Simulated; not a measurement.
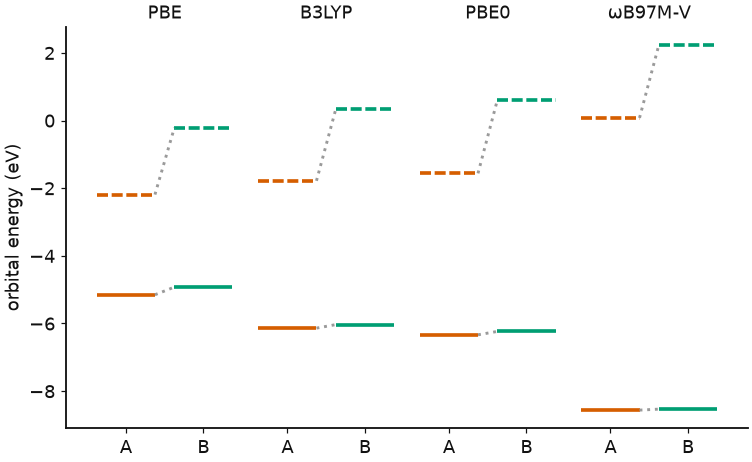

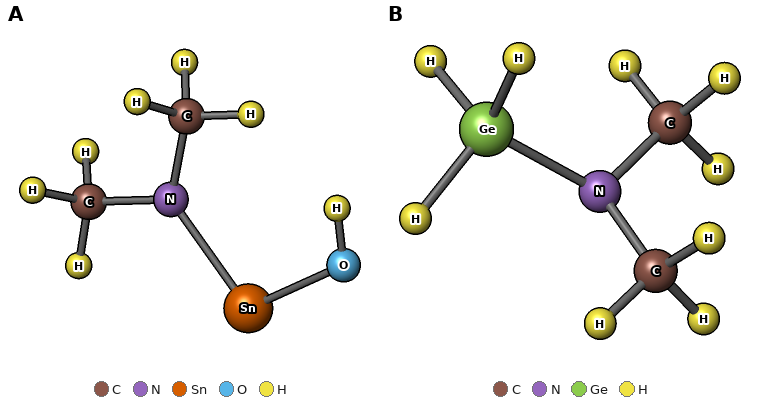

One change: A, C₂H₇NOSn (SMILES C[N](C)[Sn][OH]), becomes B, C₂H₉GeN (SMILES C[N](C)[GeH3]). SnHO (bound through Sn) on N is replaced by GeH₃. HOMO (solid) and LUMO (dashed) computed in def2-TZVPP at PBE0-D4/def2-TZVP geometries, both minima by their frequencies, gas phase. Empty levels above zero depend strongly on the basis.

Q: What does the change do to HOMO and LUMO?

A: PBE: the HOMO rises by 0.23 eV, the LUMO rises by 1.97 eV, and the separation goes from 2.96 to 4.71 eV. B3LYP: the HOMO rises by 0.10 eV, the LUMO rises by 2.13 eV, and the separation goes from 4.36 to 6.38 eV. PBE0: the HOMO rises by 0.10 eV, the LUMO rises by 2.17 eV, and the separation goes from 4.77 to 6.84 eV. ωB97M-V: the HOMO rises by 0.03 eV, the LUMO rises by 2.16 eV, and the separation goes from 8.64 to 10.77 eV.

Q: Do the functionals agree on the effect?

A: They agree on the direction for both levels; the HOMO shift lies between 0.03 and 0.23 eV and the LUMO shift between 1.97 and 2.17 eV, while the separations themselves differ by up to 6.1 eV between functionals.

Known limits of this run: core potentials past krypton; spin-orbit coupling is left out, and with Sn it can shift these values; one conformer of each flexible molecule.
